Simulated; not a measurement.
# Decaying states in the gap of Ca2BrClF2, part 3 of 3

Wanted: the relaxed cell of Ca2BrClF2, its band edges and its decay constants. It is built by putting Br for part of the Cl in the CaClF structure of space group P4/nmm, with the volume rescaled by atomic radii. The parent structure comes from the Materials Project.

PBE DFT, plane waves, PAW files (the session's first sound run).

So far, gap on path (eV): step 3 (the bulk crystal and its band edges) 5.17.

The structure was built from a prototype and need not be the compound's stable phase.

**6. Complex bands, plane (100), k-mesh 6×4×6 (continued)**

Level of this step: PBE DFT, plane waves, PAW files; complex bands by layer matching along the plane's normal.

K parallel (0, 0); values up to 1.5 1/Å, a degenerate pair printed once or twice; energies at which all values exceed this have no row. Table of Im kz of the slowest decaying states by energy, zero at the highest filled level on the SCF mesh:

```
energy (eV)  decay 1 (Å⁻¹)  decay 2 (Å⁻¹)  decay 3 (Å⁻¹)  decay 4 (Å⁻¹)
      -1.00          0.707          0.803          0.887          0.898
      -0.02         0.0771          0.334          0.638          0.761
       0.96          0.280          0.409          0.663          0.716
       1.94          0.331          0.428          0.672          0.719
       3.06          0.330          0.406          0.642          0.681
       4.04          0.283          0.345          0.582          0.591
       5.02          0.121          0.179          0.402          0.479
       6.00         0.0341          0.261          0.365          0.637
```

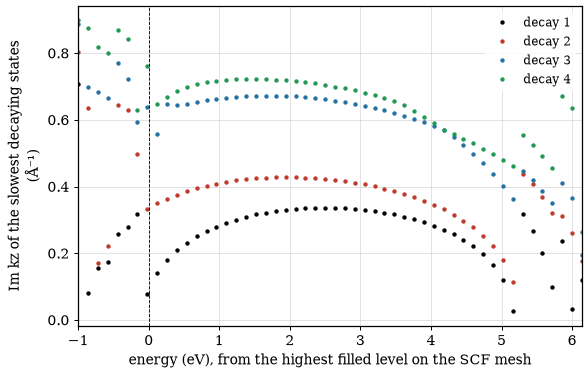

Im kz of the slowest decaying states against energy.

K parallel (0, -0.5); values up to 1.5 1/Å, a degenerate pair printed once or twice; energies at which all values exceed this have no row. Table of Im kz of the slowest decaying states by energy, zero at the highest filled level on the SCF mesh:

```
energy (eV)  decay 1 (Å⁻¹)  decay 2 (Å⁻¹)  decay 3 (Å⁻¹)  decay 4 (Å⁻¹)
      -1.00          0.268          0.505          0.701          0.735
      -0.02         0.0888          0.377          0.468          0.833
       0.96          0.296          0.435          0.638          0.885
       1.94          0.348          0.452          0.682          0.842
       3.06          0.352          0.434          0.669          0.751
       4.04          0.316          0.385          0.616          0.645
       5.02          0.196          0.292          0.463          0.510
       6.00          0.221          0.253          0.293          0.581
```

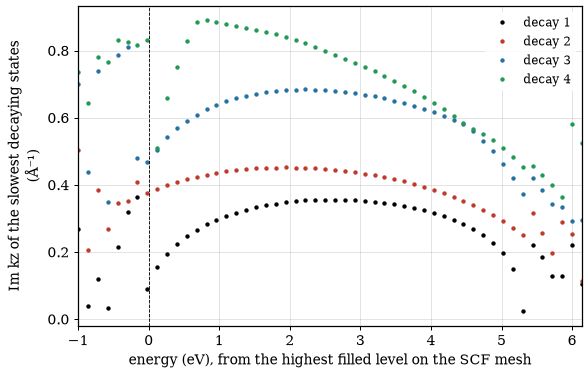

Im kz of the slowest decaying states against energy.

K parallel (-0.5, -0.5); values up to 1.5 1/Å, a degenerate pair printed once or twice; energies at which all values exceed this have no row. Table of Im kz of the slowest decaying states by energy, zero at the highest filled level on the SCF mesh:

```
energy (eV)  decay 1 (Å⁻¹)  decay 2 (Å⁻¹)  decay 3 (Å⁻¹)  decay 4 (Å⁻¹)
      -1.00          0.450          0.567          0.677          0.687
      -0.02          0.381          0.657          0.666          0.676
       0.96          0.302          0.468          0.716          0.753
       1.94          0.369          0.496          0.734          0.777
       3.06          0.388          0.490          0.715          0.764
       4.04          0.371          0.453          0.663          0.719
       5.02          0.317          0.375          0.564          0.601
       6.00          0.117          0.128          0.267          0.278
```

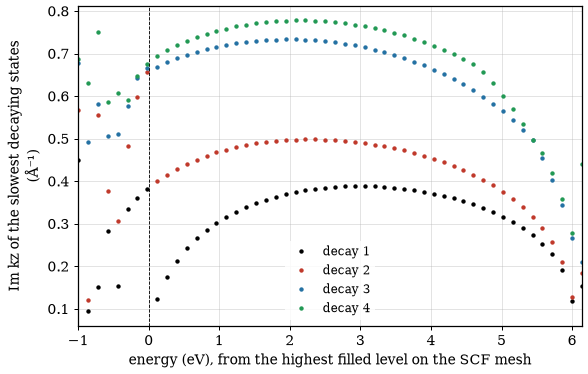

Im kz of the slowest decaying states, plotted against energy.

At the listed wavevectors the last open channel is at -0.02 eV and the next at +5.30 eV on the grid. At +2.64 eV, the grid energy nearest the filling level (the middle of the gap on the SCF mesh), the slowest state at the listed wavevectors decays with κ = 0.337 Å⁻¹, its amplitude falling by e over 3.0 Å; the first such run, plane (110), gave 0.386 Å⁻¹.

**7. A repeat with changed settings**

This step: PBE DFT, plane waves, PAW files; complex bands by layer matching along the plane's normal; changed: scf.mixing_beta = 0.3, scf.max_iter = 75.

This run repeats an earlier one, its twin (the complex run, plane (110)), with two settings changed (scf.mixing_beta, scf.max_iter; files written aside). The setting was drawn as a possible misstep, on purpose. Where the input is shown as a difference, that is against the step before, not the twin.

input.yaml reads:

```yaml
crystal:
  lattice:
    - [8.45029525, 0.0, 0.0]
    - [0.0, 5.43301924, 0.0]
    - [0.0, 2.71650962, 2.71650962]
  atoms:
    - { symbol: Ca, position: [0.8340637607, 0.5, 0.5] }
    - { symbol: Ca, position: [0.1544680695, 0.0, 0.5] }
    - { symbol: Cl, position: [0.6929625291, 0.0, 0.5] }
    - { symbol: Br, position: [0.3258598437, 0.5, 0.5] }
    - { symbol: F, position: [0.9963228985, 0.5, 0.0] }
    - { symbol: F, position: [0.9963228985, 0.0, 0.0] }
kpoints:
  mp_grid: { grid: [4, 8, 8] }
scf:
  occupations: { method: fixed }
  mixing_beta: 0.3
  max_iter: 75
hamiltonian:
  xc: pbe
output:
  eigenvalues: true
  transmission:
    leads: [[0, 0]]
    kpoints: [[0.0, 0.0], [-0.5, -0.5]]
    e_range: [-1.0, 6.17]
    de: 0.14
```

The run is started by

```bash
$ dft run input.yaml --threads 2 --pin off --max-ram 4096MiB --backend cpu --events-out ev --progress --plain --runs-dir out
```

Numbers of over 12 decimals in the logs are rounded to 6 here.

The program printed:

```text
Error: YAML parse error: error: line 17 column 3: unknown field `mixing_beta`, expected one of max_iter, algorithm, n_extra_bands, self_checks, convergence, lower_state_search, omitted_lower_state_checks, lower_solution_reach, mixing, occupations, eigensolver, initial_density, exx
  --> <input>:17:3
   |
15 | scf:
16 |   occupations: { method: fixed }
17 |   mixing_beta: 0.3
   |   ^ unknown field `mixing_beta`, expected one of max_iter, algorithm, n_extra_bands, self_checks, convergence, lower_state_search, omitted_lower_state_checks, lower_solution_reach, mixing, occupations, eigensolver, initial_density, exx
18 |   max_iter: 75
19 | hamiltonian:
   |
```

Run time: 0.04 s. Hardware: 2 threads of AMD EPYC 7R43, shared host; peak memory 0.028 GiB.

The input was rejected at the start.

The program's message: “Error: YAML parse error: error: line 17 column 3: unknown field `mixing_beta`, expected one of max_iter, algorithm, n_extra_bands, self_checks, convergence, lower_state_search, omitted_lower_state_che …”

The change that led to it: scf.mixing_beta = 0.3.

**8. Outcome**

- band gap: 5.17 eV
- least decay constant at mid-gap, normal to (110): 0.386 Å⁻¹
- least decay constant at mid-gap, normal to (100): 0.337 Å⁻¹
- least decay constant on a mesh, normal to (110): 0.387 Å⁻¹

In words: With PBE, the slowest decay at the wavevectors tried is κ = 0.337 Å⁻¹, normal to (100). Through such a film the transmission near mid-gap falls as exp(−2κd), a factor of ten every 3.4 Å. The directions tried decay at nearly the same rate. A free electron under a barrier of half the gap would need a mass of 0.17 mₑ to decay at this rate. The compound is made up by substitution; its stability against other phases and against distortions of the cell's symmetry was not tested. A semilocal functional narrows gaps, so real decay constants are likely larger.

[Logs are printed without paths, hosts, clocks, repeated set-up lines and the standing remarks that a program may print on its own settings, such as how far it seeks lower states.]

[Hosts, paths, dates, database ids (printed as entryN), source tags and the programs' standing remarks are cut or masked in the printed files.]

[New means built here by substitution; the compound itself may be known and measured.]
